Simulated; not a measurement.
# Geometry relaxation of CoC (part 1 of 2)

System: CoC (2 atoms in the cell).
Method: DFT, PBEsol, PAW with the program's default frozen-core files, scalar-relativistic, spin-polarised.

The structure was built on a prototype by a generator; it need not be a known phase. It belongs to a series of runs on one base structure; here: cell relaxed at zero pressure.

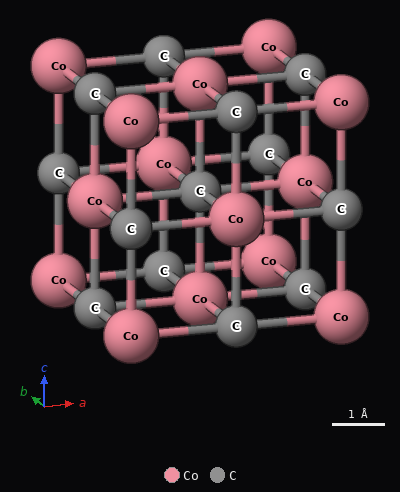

**Figure 1.** The structure as given in the input (ball-and-stick view of the cell 4 times as large as that of the calculation, set on its symmetry axes, seen slightly off an axis).

Input
```yaml
crystal:
  lattice:
    - [0.0, 2.15443469, 2.15443469]
    - [2.15443469, 0.0, 2.15443469]
    - [2.15443469, 2.15443469, 0.0]
  atoms:
    - { symbol: Co, position: [0.0, 0.0, 0.0], spin: 1.7 }
    - { symbol: C, position: [0.5, 0.5, 0.5] }
magnetization:
  spin_polarized: true
kpoints:
  mp_grid: { grid: [16, 16, 16] }
scf:
  occupations: { method: fermi_dirac, width: 0.05 }
hamiltonian:
  xc: pbesol
  pseudopotentials: { kind: paw }
output:
  forces: true
  stress: true
relax:
  f_tol: 0.005
  max_steps: 40
  cell: {}
```

Run as:
```bash
dft run input.yaml --threads 2 --pin off --max-ram 7168MiB --backend cpu --events-out ev --progress --plain --runs-dir out
```

The program's output
```
Engine: dft, x86_64-unknown-linux-gnu
Pseudopotentials: kind: paw
Pseudopotential: Co, paw, valence charge 17, recommended cutoff 420 eV (normal), Co.paw
Pseudopotential: C, paw, valence charge 4, recommended cutoff 420 eV (normal), C.paw
Functional definition: PBEsol
  exchange = pbesol_x
  correlation = pbesol_c
Crystal: 2 atoms, lattice volume = 20.000 Å³
Basis set: ecut = 420 eV, 387 PW (Γ), exchange–correlation on 48×48×48 points (8 copies of the dense FFT grid, shifted against one another)
Bands: 16, of which v1, the nominal top of the filled ones, is band 11 counted from 1 (10 counted from 0)
Symmetry: 48 space group operations
Space group: Fm-3m (ITA 225), of the structure as read, at distance tolerance 2.7e-5 Å
Magnetic group: BNS 225.116 (UNI 1618), of the structure as read, at distance tolerance 2.7e-5 Å
k-points: 145 of 4096
Non-local potential: Co, projectors of the file, l = 0: 3, l = 1: 2, l = 2: 3, l = 3: 1
Non-local potential: C, projectors of the file, l = 0: 2, l = 1: 2, l = 2: 1
PAW form: soft (Blöchl's): semilocal exchange-correlation on the pseudo side does not see the compensation charge
PAW frozen core: Co, regenerated for the run's functional, and the local potential with it (the file was generated under x = pbe(κ = 0.804, μ = 0.2195149727645171), c = pbe(β = 0.06672455060314922))
PAW frozen core: C, regenerated for the run's functional, and the local potential with it (the file was generated under x = pbe(κ = 0.804, μ = 0.2195149727645171), c = pbe(β = 0.06672455060314922))
PAW one-centre angular grid: Co, 590 points (default); XC on 64 Gauss nodes
PAW one-centre angular grid: C, 110 points (default); XC on 64 Gauss nodes
Initial density: superposition of atomic densities (chi_scale 0.1, normalization cell)
Starting moments: Σ|m| = 1.7 μB on 1 of 2 sites
Initial wavefunctions: pseudopotential atomic-orbital guess
Functional: x = pbesol(κ = 0.804, μ = 0.12345679012345678), c = pbesol(β = 0.046)
SCF iter   1: F=—  HF=-5337.845568 eV  |F-HF|=—  |Δ(HF+E_count)|=         —  Δρ=9.67e-2 (↑7.80e-2 ↓9.67e-2)  dr2=4.73e0  dr2_m=4.48e-2  M=1.678 μB ∫|m|=1.700 μB  β_m=0.30  ethr=3.10e-3  ⟨swp⟩=4.0  Hψ=19602  notcnv=0
Mixer restart at iter 1: flushing history
preconditioner: auto → none  [metal: Δε(μ)=0.002 eV  Ē_g=10.921 eV  σ=0.050 eV  W_gap=0.01  n_scr=8 (ndim 8)  ℏωp=29.9 eV  f_vac=0.000  D(μ)=3.47/eV (n_scr^D=58)  sad-step TF]
SCF iter   2: F=—  HF=-5336.557233 eV  |F-HF|=—  |Δ(HF+E_count)|=    1.29e0  Δρ=2.05e-2 (↑2.05e-2 ↓1.82e-2)  dr2=2.39e-1  dr2_m=8.55e-3  M=1.542 μB ∫|m|=1.613 μB  β_m=0.33  ethr=3.10e-3  ⟨swp⟩=2.3  Hψ=10163  notcnv=0  defer=88
SCF iter   3: F=—  HF=-5336.747624 eV  |F-HF|=—  |Δ(HF+E_count)|=         —  Δρ=8.87e-2 (↑6.24e-2 ↓8.87e-2)  dr2=1.23e-1  dr2_m=1.01e0  M=0.891 μB ∫|m|=0.932 μB  β_m=0.33  ethr=1.14e-3  ⟨swp⟩=2.1  Hψ=7801  notcnv=0  defer=95
Mixer restart at iter 3: flushing history
SCF iter   4: F=—  HF=-5337.089796 eV  |F-HF|=—  |Δ(HF+E_count)|=   3.42e-1  Δρ=5.93e-2 (↑5.93e-2 ↓5.86e-2)  dr2=1.02e-2  dr2_m=6.22e-1  M=0.836 μB ∫|m|=0.867 μB  β_m=0.66  ethr=5.88e-4  ⟨swp⟩=2.3  Hψ=8045  notcnv=0  defer=97
SCF iter   5: F=—  HF=-5337.764846 eV  |F-HF|=—  |Δ(HF+E_count)|=   6.75e-1  Δρ=1.24e-1 (↑4.27e-2 ↓1.24e-1)  dr2=3.74e0  dr2_m=3.50e-1  M=0.402 μB ∫|m|=0.419 μB  β_m=0.66  ethr=4.86e-5  ⟨swp⟩=3.0  Hψ=12468  notcnv=0  defer=107
SCF iter   6: F=—  HF=-5337.385388 eV  |F-HF|=—  |Δ(HF+E_count)|=   3.79e-1  Δρ=1.39e-2 (↑6.61e-3 ↓1.39e-2)  dr2=4.37e-2  dr2_m=8.31e-3  M=0.505 μB ∫|m|=0.514 μB  β_m=0.63  ethr=4.86e-5  ⟨swp⟩=3.4  Hψ=13431  notcnv=0  defer=128
SCF iter   7: F=—  HF=-5337.412652 eV  |F-HF|=—  |Δ(HF+E_count)|=   2.73e-2  Δρ=4.10e-3 (↑3.47e-3 ↓4.10e-3)  dr2=6.95e-3  dr2_m=1.43e-4  M=0.519 μB ∫|m|=0.527 μB  β_m=0.67  ethr=4.86e-5  ⟨swp⟩=2.1  Hψ=9851  notcnv=0  defer=132
SCF iter   8: F=—  HF=-5337.415377 eV  |F-HF|=—  |Δ(HF+E_count)|=   2.72e-3  Δρ=2.91e-3 (↑1.36e-3 ↓2.91e-3)  dr2=2.69e-3  dr2_m=1.74e-4  M=0.520 μB ∫|m|=0.528 μB  β_m=0.81  ethr=3.31e-5  ⟨swp⟩=2.3  Hψ=6072  notcnv=0  defer=132
SCF iter   9: F=—  HF=-5337.416222 eV  |F-HF|=—  |Δ(HF+E_count)|=   8.45e-4  Δρ=7.42e-4 (↑1.70e-4 ↓7.42e-4)  dr2=1.01e-4  dr2_m=2.22e-5  M=0.522 μB ∫|m|=0.529 μB  β_m=0.90  ethr=1.28e-5  ⟨swp⟩=2.3  Hψ=6281  notcnv=0  defer=132
SCF iter  10: F=—  HF=-5337.416238 eV  |F-HF|=—  |Δ(HF+E_count)|=   1.65e-5  Δρ=1.14e-4 (↑7.74e-5 ↓1.14e-4)  dr2=6.19e-7  dr2_m=1.61e-6  M=0.523 μB ∫|m|=0.531 μB  β_m=0.95  ethr=4.79e-7  ⟨swp⟩=2.4  Hψ=6893  notcnv=0  defer=132
SCF iter  11: F=—  HF=-5337.416238 eV  |F-HF|=—  |Δ(HF+E_count)|=   1.22e-7  Δρ=2.71e-5 (↑1.33e-5 ↓2.71e-5)  dr2=4.54e-8  dr2_m=7.38e-8  M=0.524 μB ∫|m|=0.532 μB  β_m=0.98  ethr=2.95e-9  ⟨swp⟩=2.1  Hψ=6779  notcnv=0  defer=132
SCF iter  12: F=—  HF=-5337.416238 eV  |F-HF|=—  |Δ(HF+E_count)|=   3.13e-8  Δρ=1.41e-5 (↑8.50e-6 ↓1.41e-5)  dr2=5.17e-9  dr2_m=2.33e-8  M=0.524 μB ∫|m|=0.532 μB  β_m=0.99  ethr=2.16e-10  ⟨swp⟩=2.1  Hψ=6035  notcnv=0  defer=132
SCF iter  13: F=—  HF=-5337.416238 eV  |F-HF|=—  |Δ(HF+E_count)|=  3.18e-11  Δρ=1.90e-6 (↑1.90e-6 ↓1.51e-6)  dr2=2.44e-11  dr2_m=5.19e-10  M=0.524 μB ∫|m|=0.532 μB  β_m=0.98  ethr=2.46e-11  ⟨swp⟩=1.6  Hψ=5822  notcnv=0  defer=132
SCF iter  14: F=-5337.416238 eV  HF=-5337.416238 eV  |F-HF|=4.63e-10  |Δ(HF+E_count)|=  8.73e-11  Δρ=1.29e-6 (↑5.93e-7 ↓1.29e-6)  dr2=5.26e-10  dr2_m=3.13e-11  M=0.524 μB ∫|m|=0.532 μB  ethr=1.00e-12  ⟨swp⟩=1.0  Hψ=12824  notcnv=0
SCF 1 converged in 14 iterations: F = -5337.416238 eV  dr2 = 5.26e-10
  greatest PAW one-centre occupation: 1.001 electrons in one spin orbital (limit 2), on the Co atom at site 0 (counted from 0), in its partial waves of l = 1
relax step   1: F+E_penalty+E_count = -5337.41623838 eV  Δ(F+E_penalty+E_count) = +0.000e0 eV  max|allowed force component| = 2.136e-30 eV/Å  Δτ_max = 0.0000 Å  P = -48.182 GPa  Ω = 20.000 Å³  (14 SCF iters, dr2 threshold 1.00e-7 eV, accepted)
Crystal: 2 atoms, lattice volume = 17.215 Å³
Basis set: ecut = 420 eV, 331 PW (Γ), exchange–correlation on 48×48×48 points (8 copies of the dense FFT grid, shifted against one another)
Initial density: handed on by an earlier stage of this run
Starting moments: Σ|m| = 1.7 μB on 1 of 2 sites; this step starts from the density that it was given
Initial wavefunctions: those handed on with the density
iter 1 solved again at ethr=2.60e-3 eV; its pass at ethr=3.10e-3 eV (dr2=5.46e-1 eV) is discarded
SCF iter   1: F=—  HF=-5338.212148 eV  |F-HF|=—  |Δ(HF+E_count)|=         —  Δρ=3.55e-2 (↑3.55e-2 ↓2.95e-2)  dr2=5.48e-1  dr2_m=9.48e-3  M=0.586 μB ∫|m|=0.589 μB  β_m=0.30  ethr=2.60e-3  ⟨swp⟩=1.0  Hψ=27975  notcnv=0
preconditioner: auto → none  [metal: Δε(μ)=0.008 eV  Ē_g=12.304 eV  σ=0.050 eV  W_gap=0.04  n_scr=8 (ndim 8)  ℏωp=32.3 eV  f_vac=0.000  D(μ)=1.64/eV (n_scr^D=14)]
SCF iter   2: F=—  HF=-5338.000814 eV  |F-HF|=—  |Δ(HF+E_count)|=   2.11e-1  Δρ=1.10e-2 (↑8.77e-3 ↓1.10e-2)  dr2=8.51e-3  dr2_m=9.16e-3  M=0.543 μB ∫|m|=0.548 μB  β_m=0.29  ethr=2.60e-3  ⟨swp⟩=2.4  Hψ=7700  notcnv=0
SCF iter   3: F=—  HF=-5338.020949 eV  |F-HF|=—  |Δ(HF+E_count)|=   2.01e-2  Δρ=1.04e-2 (↑7.20e-3 ↓1.04e-2)  dr2=2.69e-3  dr2_m=1.04e-2  M=0.517 μB ∫|m|=0.521 μB  β_m=0.58  ethr=4.05e-5  ⟨swp⟩=2.2  Hψ=9993  notcnv=0  defer=134
SCF iter   4: F=—  HF=-5338.068191 eV  |F-HF|=—  |Δ(HF+E_count)|=         —  Δρ=1.39e-2 (↑5.64e-3 ↓1.39e-2)  dr2=1.14e-2  dr2_m=1.43e-2  M=0.446 μB ∫|m|=0.451 μB  β_m=0.58  ethr=1.28e-5  ⟨swp⟩=2.0  Hψ=9064  notcnv=0  defer=134
Mixer restart at iter 4: flushing history
SCF iter   5: F=—  HF=-5338.095783 eV  |F-HF|=—  |Δ(HF+E_count)|=         —  Δρ=1.08e-2 (↑1.08e-2 ↓7.88e-3)  dr2=7.35e-4  dr2_m=1.35e-2  M=0.403 μB ∫|m|=0.408 μB  β_m=0.58  ethr=1.28e-5  ⟨swp⟩=2.0  Hψ=9148  notcnv=0  defer=134
Mixer restart at iter 5: flushing history
SCF iter   6: F=—  HF=-5338.100995 eV  |F-HF|=—  |Δ(HF+E_count)|=   5.21e-3  Δρ=1.22e-2 (↑5.03e-3 ↓1.22e-2)  dr2=7.46e-3  dr2_m=1.14e-2  M=0.362 μB ∫|m|=0.367 μB  β_m=0.79  ethr=3.50e-6  ⟨swp⟩=2.0  Hψ=10711  notcnv=0  defer=137
SCF iter   7: F=—  HF=-5338.110942 eV  |F-HF|=—  |Δ(HF+E_count)|=   9.95e-3  Δρ=1.03e-2 (↑1.03e-2 ↓5.26e-3)  dr2=2.36e-3  dr2_m=9.30e-3  M=0.322 μB ∫|m|=0.326 μB  β_m=0.11  ethr=3.50e-6  ⟨swp⟩=2.5  Hψ=9755  notcnv=0  defer=140
SCF iter   8: F=—  HF=-5338.112095 eV  |F-HF|=—  |Δ(HF+E_count)|=   1.15e-3  Δρ=7.17e-3 (↑7.17e-3 ↓4.99e-3)  dr2=4.10e-4  dr2_m=5.78e-3  M=0.280 μB ∫|m|=0.284 μB  β_m=0.65  ethr=3.50e-6  ⟨swp⟩=2.1  Hψ=7004  notcnv=0  defer=140
SCF iter   9: F=—  HF=-5338.113173 eV  |F-HF|=—  |Δ(HF+E_count)|=   1.08e-3  Δρ=2.47e-3 (↑2.39e-3 ↓2.47e-3)  dr2=1.94e-6  dr2_m=9.29e-4  M=0.166 μB ∫|m|=0.169 μB  β_m=0.82  ethr=1.95e-6  ⟨swp⟩=2.0  Hψ=8204  notcnv=0  defer=143
SCF iter  10: F=—  HF=-5338.113185 eV  |F-HF|=—  |Δ(HF+E_count)|=   1.15e-5  Δρ=1.25e-3 (↑1.25e-3 ↓6.87e-4)  dr2=5.19e-5  dr2_m=1.46e-4  M=0.095 μB ∫|m|=0.096 μB  β_m=0.91  ethr=9.24e-9  ⟨swp⟩=3.1  Hψ=10696  notcnv=0  defer=142
SCF iter  11: F=—  HF=-5338.113269 eV  |F-HF|=—  |Δ(HF+E_count)|=   8.37e-5  Δρ=5.06e-4 (↑5.06e-4 ↓2.43e-4)  dr2=9.67e-6  dr2_m=2.20e-5  M=0.040 μB ∫|m|=0.040 μB  β_m=0.96  ethr=9.24e-9  ⟨swp⟩=3.1  Hψ=9496  notcnv=0  defer=142
SCF iter  12: F=—  HF=-5338.113292 eV  |F-HF|=—  |Δ(HF+E_count)|=   2.32e-5  Δρ=1.28e-4 (↑1.28e-4 ↓6.15e-5)  dr2=5.83e-7  dr2_m=1.40e-6  M=0.007 μB ∫|m|=0.007 μB  β_m=0.98  ethr=9.24e-9  ⟨swp⟩=2.5  Hψ=8675  notcnv=0  defer=143
SCF iter  13: F=—  HF=-5338.113292 eV  |F-HF|=—  |Δ(HF+E_count)|=   2.60e-7  Δρ=2.46e-5 (↑1.88e-5 ↓2.46e-5)  dr2=2.33e-7  dr2_m=1.82e-8  M=-0.005 μB ∫|m|=0.005 μB  β_m=0.99  ethr=2.78e-9  ⟨swp⟩=2.3  Hψ=8348  notcnv=0  defer=144
SCF iter  14: F=—  HF=-5338.113292 eV  |F-HF|=—  |Δ(HF+E_count)|=   2.52e-7  Δρ=2.01e-5 (↑1.41e-5 ↓2.01e-5)  dr2=7.27e-8  dr2_m=3.18e-8  M=-0.003 μB ∫|m|=0.003 μB  β_m=0.80  ethr=1.11e-9  ⟨swp⟩=2.0  Hψ=7200  notcnv=0  defer=144
iter 15 did not close the SCF: its close was put off for a magnetic moment that had not settled (scf_convergence_deferred on its scf_iter line)
SCF iter  15: F=-5338.113292 eV  HF=-5338.113292 eV  |F-HF|=5.28e-8  |Δ(HF+E_count)|=   3.89e-8  Δρ=1.37e-5 (↑8.10e-6 ↓1.37e-5)  dr2=6.20e-8  dr2_m=2.44e-9  M=-0.003 μB ∫|m|=0.003 μB  β_m=0.81  ethr=3.46e-10  ⟨swp⟩=2.0  Hψ=13562  notcnv=0
iter 16 did not close the SCF: its close was put off for a magnetic moment that had not settled (scf_convergence_deferred on its scf_iter line)
SCF iter  16: F=-5338.113292 eV  HF=-5338.113292 eV  |F-HF|=2.54e-9  |Δ(HF+E_count)|=   6.95e-9  Δρ=5.36e-6 (↑5.36e-6 ↓1.33e-6)  dr2=3.25e-9  dr2_m=1.40e-9  M=-0.002 μB ∫|m|=0.002 μB  β_m=0.90  ethr=2.95e-10  ⟨swp⟩=2.0  Hψ=14000  notcnv=0
iter 17 did not close the SCF: its close was put off for a magnetic moment that had not settled (scf_convergence_deferred on its scf_iter line)
SCF iter  17: F=-5338.113292 eV  HF=-5338.113292 eV  |F-HF|=1.10e-9  |Δ(HF+E_count)|=   1.62e-8  Δρ=2.33e-6 (↑2.33e-6 ↓8.96e-7)  dr2=1.33e-9  dr2_m=1.15e-10  M=-0.001 μB ∫|m|=0.001 μB  β_m=0.95  ethr=1.55e-11  ⟨swp⟩=1.3  Hψ=14971  notcnv=0
SCF iter  18: F=-5338.113292 eV  HF=-5338.113292 eV  |F-HF|=7.55e-11  |Δ(HF+E_count)|=   1.48e-9  Δρ=4.42e-7 (↑4.42e-7 ↓3.58e-7)  dr2=8.42e-11  dr2_m=3.97e-13  M=-0.000 μB ∫|m|=0.000 μB  ethr=6.31e-12  ⟨swp⟩=1.0  Hψ=13817  notcnv=0
WARN: the starting moments were not kept: the SCF closed with an absolute magnetisation of 4.4e-5 μB, where they sum to 1.7 μB in size (1 site). That is at most 0.1 of that sum. Measured as dr2_m measures the in/out step, that magnetisation stands 4.1e-9 eV from none, at or under the dr2_threshold of 2.0e-7 eV: it is no larger than a step whose dr2_m would equal this threshold. The system may hold no moment; this SCF shows only that its start led to no more than that. This SCF took its magnetisation from the state that an earlier stage of the run handed on, and the starting moments (crystal.atoms[].spin, magnetization.per_species, magnetization.initial_magnetization, or on a non-collinear deck that types none of these the spinor_matrix: blocks that start its atoms; where the total moment is fixed, keep their sum and leave initial_magnetization as it is) reach it only through that state. Under a hybrid functional, moments that its semilocal warm-up loses can be held through it (magnetization.spin_locking: {lock_spins: true, release_at_the_exchange_loop: true}, refused in a deck that types no crystal.atoms[].spin or magnetization.per_species, and beside md: or magnetic_configurations:, beside output.atomic_orbital_hamiltonian at one k-point under exchange of full range, and beside output.current_voltage). To try another start, change the starting moments or, where the run itself opened from a saved state (the deck's checkpoint.read, a session's seed or a resume), run it without that state.
SCF 2 converged in 18 iterations: F = -5338.113292 eV  dr2 = 8.42e-11
[... from here on the iterations of each SCF are left out, up to the last one ...]
relax step   2: F+E_penalty+E_count = -5338.11329235 eV  Δ(F+E_penalty+E_count) = -6.971e-1 eV  max|allowed force component| = 1.808e-30 eV/Å  Δτ_max = 0.0000 Å  P = -27.783 GPa  Ω = 17.215 Å³  energy of the carried Pulay correction = +5.627e-3 eV  (18 SCF iters, dr2 threshold 2.00e-7 eV, accepted)
Crystal: 2 atoms, lattice volume = 14.707 Å³
Basis set: ecut = 420 eV, 283 PW (Γ), exchange–correlation on 48×48×48 points (8 copies of the dense FFT grid, shifted against one another)
preconditioner: auto → none  [metal: Δε(μ)=0.008 eV  Ē_g=13.908 eV  σ=0.050 eV  W_gap=0.04  n_scr=8 (ndim 8)  ℏωp=34.9 eV  f_vac=0.000  D(μ)=2.21/eV (n_scr^D=26)]
the starting moments were not kept: the SCF closed with an absolute magnetisation of 3.6e-6 μB, where they sum to 1.7 μB in size (1 site). That is at most 0.1 of that sum. Measured as dr2_m measures the in/out step, that magnetisation stands 1.6e-11 eV from none, at or under the dr2_threshold of 2.0e-7 eV: it is no larger than a step whose dr2_m would equal this threshold.
SCF 3 converged in 13 iterations: F = -5338.227480 eV  dr2 = 7.83e-10
relax step   3: F+E_penalty+E_count = -5338.22747978 eV  Δ(F+E_penalty+E_count) = -1.142e-1 eV  max|allowed force component| = 1.808e-30 eV/Å  Δτ_max = 0.0000 Å  P = +20.962 GPa  Ω = 14.707 Å³  energy of the carried Pulay correction = +1.147e-2 eV  (13 SCF iters, dr2 threshold 2.00e-7 eV, accepted)
Crystal: 2 atoms, lattice volume = 15.552 Å³
Basis set: ecut = 420 eV, 307 PW (Γ), exchange–correlation on 48×48×48 points (8 copies of the dense FFT grid, shifted against one another)
preconditioner: auto → none  [metal: Δε(μ)=0.009 eV  Ē_g=13.443 eV  σ=0.050 eV  W_gap=0.04  n_scr=8 (ndim 8)  ℏωp=33.9 eV  f_vac=0.000  D(μ)=1.70/eV (n_scr^D=14)]
the starting moments were not kept: the SCF closed with an absolute magnetisation of 2.8e-6 μB, where they sum to 1.7 μB in size (1 site). That is at most 0.1 of that sum. Measured as dr2_m measures the in/out step, that magnetisation stands 1.9e-11 eV from none, at or under the dr2_threshold of 2.0e-7 eV: it is no larger than a step whose dr2_m would equal this threshold.
SCF 4 converged in 13 iterations: F = -5338.276956 eV  dr2 = 5.45e-11
```

The run behind this (2 atoms in its input) needed 32 s of wall time on 2 threads of Intel Xeon Platinum 8488C (Sapphire Rapids), with a peak memory of 0.48 GiB. The host was shared with other jobs. The program was a development build.
